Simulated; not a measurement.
**C₆H₅NO₂: geometry and frequencies at several levels**

The task, for C₆H₅NO₂: geometry and frequencies at several levels.

Program: an electronic-structure code. Level of theory: the levels named in each step. These are calculated values, not measurements.

## 1. The system as given

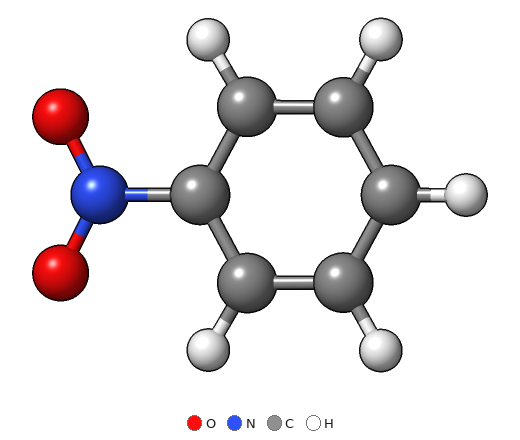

Start, viewed from a chosen angle; oxygen red, nitrogen blue, carbon grey, hydrogen white.

As a file:

```xyz
14

O     2.1164   -1.1549   -0.4232
N     1.6231   -0.0700   -0.2007
O     2.2458    0.9670   -0.1164
C     0.1924   -0.0081   -0.0255
C    -0.5554   -1.1758   -0.1125
C    -1.9254   -1.1098    0.0559
C    -2.5347    0.1088    0.3159
C    -1.7800    1.2695    0.4024
C    -0.4097    1.2174    0.2319
H    -0.0532   -2.1102   -0.3104
H    -2.5182   -2.0087   -0.0139
H    -3.6045    0.1547    0.4511
H    -2.2597    2.2146    0.6048
H     0.2029    2.1037    0.2919
```

## 2. A rough first relaxation, PBE-D4/def2-SVP

This run stands in another session on the same molecule. It ended at:

```xyz
14

O     2.1567   -1.1754   -0.4320
N     1.6623   -0.0715   -0.2064
O     2.2884    0.9840   -0.1194
C     0.1886   -0.0081   -0.0233
C    -0.5550   -1.1918   -0.1158
C    -1.9437   -1.1239    0.0580
C    -2.5637    0.1102    0.3186
C    -1.7967    1.2848    0.4066
C    -0.4071    1.2332    0.2352
H    -0.0315   -2.1350   -0.3207
H    -2.5469   -2.0415   -0.0100
H    -3.6548    0.1573    0.4535
H    -2.2852    2.2493    0.6110
H     0.2284    2.1265    0.2960
```

## 3. Relaxation, PBE0-D4/def2-TZVP

File input.yaml:

```yaml
crystal:
  periodic: [false, false, false]
  atoms:
    - { symbol: O, position_ang: [2.15670405, -1.17539725, -0.4319567] }
    - { symbol: "N", position_ang: [1.6622897, -0.07153384, -0.20638308] }
    - { symbol: O, position_ang: [2.28842693, 0.98403341, -0.11936052] }
    - { symbol: C, position_ang: [0.18856869, -0.00813901, -0.02331967] }
    - { symbol: C, position_ang: [-0.55502148, -1.19177831, -0.11575618] }
    - { symbol: C, position_ang: [-1.94365134, -1.12391753, 0.05799922] }
    - { symbol: C, position_ang: [-2.5636591, 0.1102487, 0.31860059] }
    - { symbol: C, position_ang: [-1.79673503, 1.28480217, 0.40657403] }
    - { symbol: C, position_ang: [-0.40711643, 1.23315777, 0.2351641] }
    - { symbol: H, position_ang: [-0.03149265, -2.13496289, -0.32073377] }
    - { symbol: H, position_ang: [-2.54691441, -2.04153651, -0.00995507] }
    - { symbol: H, position_ang: [-3.65483335, 0.15728525, 0.45347655] }
    - { symbol: H, position_ang: [-2.28520206, 2.24926503, 0.6109764] }
    - { symbol: H, position_ang: [0.22842648, 2.12651301, 0.29596409] }
basis:
  gaussian: { orbitals: def2-TZVP }
hamiltonian:
  xc: pbe0
  dispersion: d4
relax:
  f_tol: 0.004
  max_steps: 150
```

Started as:

```bash
dft run input.yaml --threads 4 --pin off --max-ram 10240MiB --backend cpu --events-out ev --progress --plain --runs-dir out
```

Standard output, cut to the lines that bear on the results:

```text
Warning: RAYON_NUM_THREADS=4 ignored (pool sized by the plan → 4); use --threads N
[...]
Functional definition: PBE0
[...]
1757 factors; their error is unknown
[...]
mean field -11875.79704384 eV, -436.4274916567 hartree, gradient 2.6e-5 eV, S^2 0.000000; 0 other end points of the search recorded, 0 dependent functions left out
[...]
reference -11875.79707469 eV, -436.4274927905 hartree; 32, 32 occupied and 277, 277 virtual orbitals, 1757 factors
relax step   1: F+E_penalty+E_count = -11876.12915925 eV  Δ(F+E_penalty+E_count) = +0.000e0 eV  max|allowed force component| = 1.367e0 eV/Å  Δτ_max = 0.0000 Å  (34 SCF iters, accepted)
[...]
relax step   4: F+E_penalty+E_count = -11876.23514451 eV  Δ(F+E_penalty+E_count) = -1.605e-4 eV  max|allowed force component| = 6.468e-3 eV/Å  Δτ_max = 0.0021 Å  (37 SCF iters, accepted)
[...]
relax step   5: F+E_penalty+E_count = -11876.23514879 eV  Δ(F+E_penalty+E_count) = -4.273e-6 eV  max|allowed force component| = 2.631e-3 eV/Å  Δτ_max = 0.0007 Å  (36 SCF iters, accepted)
1757 factors; their error is unknown
[...]
mean field -11875.89941682 eV, -436.4312537942 hartree, gradient 1.1e-5 eV, S^2 0.000000; 1 other end points of the search recorded, 0 dependent functions left out
[...]
reference -11875.89944742 eV, -436.4312549191 hartree; 32, 32 occupied and 277, 277 virtual orbitals, 1757 factors
Total energy: -11876.23517940 eV, -436.4435928415 hartree
Atom 0 at     2.123606    -1.155854    -0.425220 Å, force     0.000626     0.000590    -0.000037 eV/Å
Atom 1 at     1.633204    -0.070298    -0.202663 Å, force    -0.000020    -0.000010     0.000077 eV/Å
Atom 2 at     2.253120     0.967478    -0.117906 Å, force     0.000546    -0.000630    -0.000216 eV/Å
Atom 3 at     0.178599    -0.007706    -0.022104 Å, force    -0.001272     0.000052     0.000201 eV/Å
Atom 4 at    -0.555371    -1.177085    -0.113387 Å, force     0.000380     0.002604     0.000392 eV/Å
Atom 5 at    -1.927431    -1.110106     0.058203 Å, force    -0.001321    -0.000964     0.000001 eV/Å
Atom 6 at    -2.539145     0.109219     0.315382 Å, force     0.000177    -0.000021     0.000074 eV/Å
Atom 7 at    -1.782280     1.269667     0.402592 Å, force    -0.001195     0.001073     0.000306 eV/Å
Atom 8 at    -0.409252     1.218544     0.233301 Å, force     0.000058    -0.002631    -0.000374 eV/Å
Atom 9 at    -0.047171    -2.109930    -0.314841 Å, force     0.000150    -0.001256    -0.000249 eV/Å
Atom 10 at    -2.521179    -2.013638    -0.009180 Å, force     0.000647     0.000074    -0.000050 eV/Å
Atom 11 at    -3.613705     0.155441     0.448880 Å, force     0.000290     0.000006    -0.000162 eV/Å
Atom 12 at    -2.262989     2.219424     0.603408 Å, force     0.000635    -0.000133    -0.000078 eV/Å
Atom 13 at     0.209785     2.102884     0.294824 Å, force     0.000300     0.001248     0.000113 eV/Å
Dipole moment:    -0.939941     0.040442     0.116700 e Å
```

Run time: 51 s. Hardware: 4 threads of Arm Neoverse V2, shared host; peak memory 1.2 GiB.

Step by step:

| step | energy from step 1 (eV) | largest force component (eV/Å) |
| --- | --- | --- |
| 1 | 0.0000 | 1.3672 |
| 2 | -0.0987 | 0.3686 |
| 3 | -0.1058 | 0.0710 |
| 4 | -0.1060 | 0.0065 |
| 5 | -0.1060 | 0.0026 |

Step 1 is the start.

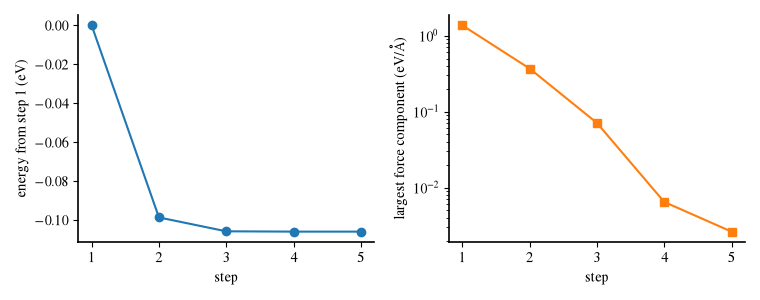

Energy and largest force along the relaxation.

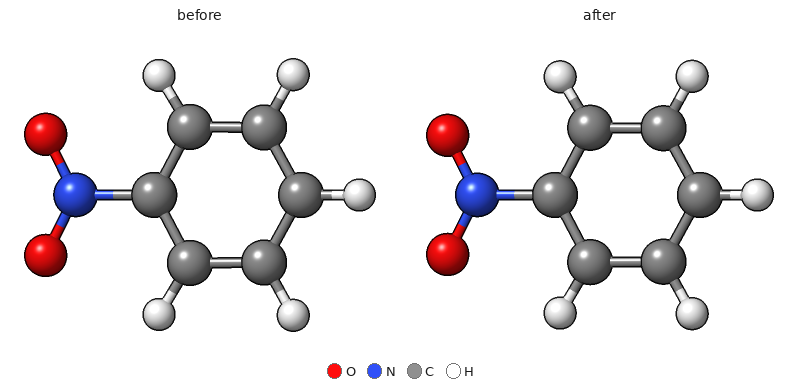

Before and after, at one scale.

Before: Bond lengths: O1–N2 1.230 Å, N2–O3 1.230 Å, N2–C4 1.486 Å, C4–C5 1.401 Å, C5–C6 1.401 Å, C6–C7 1.406 Å, C7–C8 1.406 Å, C4–C9 1.401 Å, C8–C9 1.401 Å, C5–H10 1.098 Å, C6–H11 1.100 Å, C7–H12 1.100 Å, C8–H13 1.100 Å, C9–H14 1.098 Å. Angles (14 of 21 angles, heavy atoms first): O1–N2–O3 125.3°, O1–N2–C4 117.3°, O3–N2–C4 117.3°, N2–C4–C5 118.8°, N2–C4–C9 118.8°, C5–C4–C9 122.4°, C4–C5–C6 118.5°, C5–C6–C7 120.2°, C6–C7–C8 120.3°, C7–C8–C9 120.2°, C4–C9–C8 118.5°, C4–C5–H10 119.0°, C6–C5–H10 122.5°, C5–C6–H11 119.7°.

After: Bond lengths: O1–N2 1.212 Å, N2–O3 1.212 Å, N2–C4 1.467 Å, C4–C5 1.384 Å, C5–C6 1.384 Å, C6–C7 1.388 Å, C7–C8 1.388 Å, C4–C9 1.384 Å, C8–C9 1.384 Å, C5–H10 1.081 Å, C6–H11 1.083 Å, C7–H12 1.084 Å, C8–H13 1.083 Å, C9–H14 1.081 Å. Angles (14 of 21 angles, heavy atoms first): O1–N2–O3 125.0°, O1–N2–C4 117.5°, O3–N2–C4 117.5°, N2–C4–C5 118.8°, N2–C4–C9 118.8°, C5–C4–C9 122.4°, C4–C5–C6 118.5°, C5–C6–C7 120.1°, C6–C7–C8 120.4°, C7–C8–C9 120.1°, C4–C9–C8 118.5°, C4–C5–H10 119.5°, C6–C5–H10 122.1°, C5–C6–H11 119.7°.

## 4. Relaxation, PBE0-D4/def2-SVP

File input.yaml:

```yaml
crystal:
  periodic: [false, false, false]
  atoms:
    - { symbol: O, position_ang: [2.12360558, -1.15585418, -0.42522007] }
    - { symbol: "N", position_ang: [1.63320366, -0.0702981, -0.20266252] }
    - { symbol: O, position_ang: [2.2531196, 0.9674777, -0.1179055] }
    - { symbol: C, position_ang: [0.17859881, -0.00770646, -0.02210428] }
    - { symbol: C, position_ang: [-0.55537078, -1.1770855, -0.11338664] }
    - { symbol: C, position_ang: [-1.92743088, -1.11010638, 0.05820263] }
    - { symbol: C, position_ang: [-2.53914501, 0.10921921, 0.31538248] }
    - { symbol: C, position_ang: [-1.7822798, 1.26966743, 0.40259221] }
    - { symbol: C, position_ang: [-0.40925216, 1.21854409, 0.23330105] }
    - { symbol: H, position_ang: [-0.04717065, -2.10992975, -0.31484126] }
    - { symbol: H, position_ang: [-2.52117904, -2.01363785, -0.00917996] }
    - { symbol: H, position_ang: [-3.61370549, 0.15544142, 0.44888018] }
    - { symbol: H, position_ang: [-2.26298922, 2.21942424, 0.60340762] }
    - { symbol: H, position_ang: [0.20978537, 2.10288411, 0.29482406] }
basis:
  gaussian: { orbitals: def2-SVP }
hamiltonian:
  xc: pbe0
  dispersion: d4
relax:
  f_tol: 0.004
  max_steps: 80
```

Started as:

```bash
dft run input.yaml --threads 4 --pin off --max-ram 10240MiB --backend cpu --events-out ev --progress --plain --runs-dir out
```

Standard output, cut to the lines that bear on the results:

```text
Warning: RAYON_NUM_THREADS=4 ignored (pool sized by the plan → 4); use --threads N
[...]
[... 1 set-up line as earlier in the session ...]
[...]
1734 factors; integrals over basis functions are off by at most 3.0e-4 eV
[...]
mean field -11862.70738019 eV, -435.9464553903 hartree, gradient 2.9e-5 eV, S^2 0.000000; 0 other end points of the search recorded, 0 dependent functions left out
[...]
reference -11862.70740368 eV, -435.9464562532 hartree; 32, 32 occupied and 119, 119 virtual orbitals, 1734 factors
relax step   1: F+E_penalty+E_count = -11863.04311216 eV  Δ(F+E_penalty+E_count) = +0.000e0 eV  max|allowed force component| = 3.176e-1 eV/Å  Δτ_max = 0.0000 Å  (30 SCF iters, accepted)
[...]
relax step   4: F+E_penalty+E_count = -11863.05904917 eV  Δ(F+E_penalty+E_count) = -1.605e-5 eV  max|allowed force component| = 6.878e-3 eV/Å  Δτ_max = 0.0018 Å  (23 SCF iters, accepted)
[...]
Atom 4 at    -0.553664    -1.183514    -0.114383 Å, force     0.003833    -0.002230    -0.000108 eV/Å
Atom 5 at    -1.932813    -1.116275     0.057868 Å, force     0.001139     0.001833     0.000863 eV/Å
Atom 6 at    -2.547564     0.109592     0.316357 Å, force    -0.002327     0.000134     0.000104 eV/Å
Atom 7 at    -1.786880     1.276273     0.404107 Å, force     0.000894    -0.002131     0.000320 eV/Å
Atom 8 at    -0.406772     1.224734     0.234134 Å, force     0.003994     0.001708     0.000438 eV/Å
Atom 9 at    -0.035827    -2.120865    -0.317649 Å, force    -0.000397    -0.001785    -0.000392 eV/Å
Atom 10 at    -2.531729    -2.026957    -0.010059 Å, force     0.000343     0.000261    -0.000124 eV/Å
Atom 11 at    -3.630737     0.156202     0.450816 Å, force    -0.000252     0.000045    -0.000213 eV/Å
Atom 12 at    -2.271857     2.233605     0.606512 Å, force     0.000326    -0.000255    -0.000203 eV/Å
Atom 13 at     0.222408     2.112722     0.295024 Å, force    -0.000199     0.001865     0.000145 eV/Å
Dipole moment:    -0.907822     0.039039     0.112812 e Å
```

It took 18 s on 4 threads of Arm Neoverse V2, shared host; peak memory 0.48 GiB.

The steps of the relaxation:

| step | energy from step 1 (eV) | largest force component (eV/Å) |
| --- | --- | --- |
| 1 | 0.0000 | 0.3176 |
| 2 | -0.0149 | 0.1068 |
| 3 | -0.0159 | 0.0365 |
| 4 | -0.0159 | 0.0069 |
| 5 | -0.0159 | 0.0040 |

Step 1 is the start.

Before: Bond lengths: O1–N2 1.212 Å, N2–O3 1.212 Å, N2–C4 1.467 Å, C4–C5 1.384 Å, C5–C6 1.384 Å, C6–C7 1.388 Å, C7–C8 1.388 Å, C4–C9 1.384 Å, C8–C9 1.384 Å, C5–H10 1.081 Å, C6–H11 1.083 Å, C7–H12 1.084 Å, C8–H13 1.083 Å, C9–H14 1.081 Å. Angles (14 of 21 angles, heavy atoms first): O1–N2–O3 125.0°, O1–N2–C4 117.5°, O3–N2–C4 117.5°, N2–C4–C5 118.8°, N2–C4–C9 118.8°, C5–C4–C9 122.4°, C4–C5–C6 118.5°, C5–C6–C7 120.1°, C6–C7–C8 120.4°, C7–C8–C9 120.1°, C4–C9–C8 118.5°, C4–C5–H10 119.5°, C6–C5–H10 122.1°, C5–C6–H11 119.7°.

After: Bond lengths: O1–N2 1.211 Å, N2–O3 1.211 Å, N2–C4 1.471 Å, C4–C5 1.391 Å, C5–C6 1.391 Å, C6–C7 1.396 Å, C7–C8 1.396 Å, C4–C9 1.391 Å, C8–C9 1.391 Å, C5–H10 1.090 Å, C6–H11 1.092 Å, C7–H12 1.092 Å, C8–H13 1.092 Å, C9–H14 1.090 Å. Angles (14 of 21 angles, heavy atoms first): O1–N2–O3 125.2°, O1–N2–C4 117.4°, O3–N2–C4 117.4°, N2–C4–C5 118.8°, N2–C4–C9 118.8°, C5–C4–C9 122.4°, C4–C5–C6 118.5°, C5–C6–C7 120.1°, C6–C7–C8 120.4°, C7–C8–C9 120.1°, C4–C9–C8 118.5°, C4–C5–H10 119.2°, C6–C5–H10 122.4°, C5–C6–H11 119.7°.

## 5. Frequencies, PBE0-D4/def2-SVP

File input.yaml:

```yaml
crystal:
  periodic: [false, false, false]
  atoms:
    - { symbol: O, position_ang: [2.12975361, -1.15609635, -0.42623186] }
    - { symbol: "N", position_ang: [1.64206833, -0.07065588, -0.20388] }
    - { symbol: O, position_ang: [2.25927116, 0.96728164, -0.11893306] }
    - { symbol: C, position_ang: [0.18413269, -0.0080067, -0.02239209] }
    - { symbol: C, position_ang: [-0.55366419, -1.18351397, -0.11438292] }
    - { symbol: C, position_ang: [-1.9328132, -1.11627466, 0.05786799] }
    - { symbol: C, position_ang: [-2.54756422, 0.10959206, 0.31635672] }
    - { symbol: C, position_ang: [-1.78687978, 1.27627267, 0.40410738] }
    - { symbol: C, position_ang: [-0.40677224, 1.22473361, 0.23413372] }
    - { symbol: H, position_ang: [-0.03582736, -2.12086466, -0.31764914] }
    - { symbol: H, position_ang: [-2.5317285, -2.02695657, -0.01005926] }
    - { symbol: H, position_ang: [-3.63073713, 0.15620194, 0.45081582] }
    - { symbol: H, position_ang: [-2.2718572, 2.2336048, 0.60651239] }
    - { symbol: H, position_ang: [0.22240803, 2.11272205, 0.2950243] }
basis:
  gaussian: { orbitals: def2-SVP }
hamiltonian:
  xc: pbe0
  dispersion: d4
phonons: {}
```

Started as:

```bash
dft run input.yaml --threads 4 --pin off --max-ram 10240MiB --backend cpu --events-out ev --progress --plain --runs-dir out
```

Standard output, cut to the lines that bear on the results:

```text
Warning: RAYON_NUM_THREADS=4 ignored (pool sized by the plan → 4); use --threads N
[...]
[... 1 set-up line as earlier in the session ...]
[...]
1734 factors; integrals over basis functions are off by at most 3.1e-4 eV
[...]
mean field -11862.72447417 eV, -435.9470835824 hartree, gradient 3.2e-5 eV, S^2 0.000000; 0 other end points of the search recorded, 0 dependent functions left out
[...]
reference -11862.72449784 eV, -435.9470844523 hartree; 32, 32 occupied and 119, 119 virtual orbitals, 1734 factors
[...]
1734 factors; integrals over basis functions are off by at most 3.1e-4 eV
mean field -11862.72442618 eV, -435.9470818188 hartree, gradient 1.7e-6 eV, S^2 0.000000; 0 other end points of the search recorded, 0 dependent functions left out
[...]
reference -11862.72444985 eV, -435.9470826887 hartree; 32, 32 occupied and 119, 119 virtual orbitals, 1734 factors
[...]
1734 factors; integrals over basis functions are off by at most 3.1e-4 eV
[...]
Atom 7 at    -1.786880     1.276273     0.404107 Å, force     0.000894    -0.002130     0.000320 eV/Å
Atom 8 at    -0.406772     1.224734     0.234134 Å, force     0.003991     0.001709     0.000438 eV/Å
Atom 9 at    -0.035827    -2.120865    -0.317649 Å, force    -0.000396    -0.001785    -0.000392 eV/Å
Atom 10 at    -2.531728    -2.026957    -0.010059 Å, force     0.000344     0.000262    -0.000124 eV/Å
Atom 11 at    -3.630737     0.156202     0.450816 Å, force    -0.000253     0.000045    -0.000212 eV/Å
Atom 12 at    -2.271857     2.233605     0.606512 Å, force     0.000327    -0.000256    -0.000203 eV/Å
Atom 13 at     0.222408     2.112722     0.295024 Å, force    -0.000199     0.001865     0.000145 eV/Å
Dipole moment:    -0.907821     0.039039     0.112812 e Å
Vibrations: 57.38 172.45 261.94 405.98 422.62 454.55 543.38 622.00 707.61 707.75 731.71 822.46 866.06 900.38 972.85 1015.17 1020.51 1037.29 1050.41 1094.52 1141.81 1171.31 1191.35 1314.48 1419.38 1480.90 1498.90 1518.42 1678.33 1684.31 1767.35 3214.37 3226.34 3234.51 3258.06 3258.28 cm⁻¹, [...]
```

It took 3 min on 4 threads of Arm Neoverse V2, shared host; peak memory 0.48 GiB.

Harmonic frequencies (cm⁻¹; negative: imaginary): 57, 172, 262, 406, 423, 455, 543, 622, 708, 708, 732, 822, 866, 900, 973, 1015, 1021, 1037, 1050, 1095, 1142, 1171, 1191, 1314, 1419, 1481, 1499, 1518, 1678, 1684, 1767, 3214, 3226, 3235, 3258, 3258.

## 6. The levels compared

| level | O1–N2 (Å) | N2–O3 (Å) | N2–C4 (Å) | rotational constants (MHz) | dipole (D) | highest frequency (cm⁻¹) | CPU time |
| --- | --- | --- | --- | --- | --- | --- | --- |
| PBE0-D4/def2-TZVP | 1.2118 | 1.2118 | 1.4671 | 4028.1, 1303.4, 984.75 | 4.55 | - | 3.3 min |
| PBE0-D4/def2-SVP | 1.2106 | 1.2106 | 1.4705 | 3997.5, 1295.1, 978.21 | 4.40 | 3258 | 70 s |

Constants are for the commonest isotopes at the equilibrium geometry; times are CPU times of the relaxations.

## 7. Outcome

```
                       quantity            value
      O1–N2 at PBE0-D4/def2-SVP          1.211 Å
      N2–O3 at PBE0-D4/def2-SVP          1.211 Å
      N2–C4 at PBE0-D4/def2-SVP          1.471 Å
frequencies at PBE0-D4/def2-SVP  57 to 3258 cm⁻¹
```

**Reading.** The O–N distance spreads over 0.001 Å, from PBE0-D4/def2-SVP (shortest) to PBE0-D4/def2-TZVP. No mode is imaginary, so the geometry is a minimum.
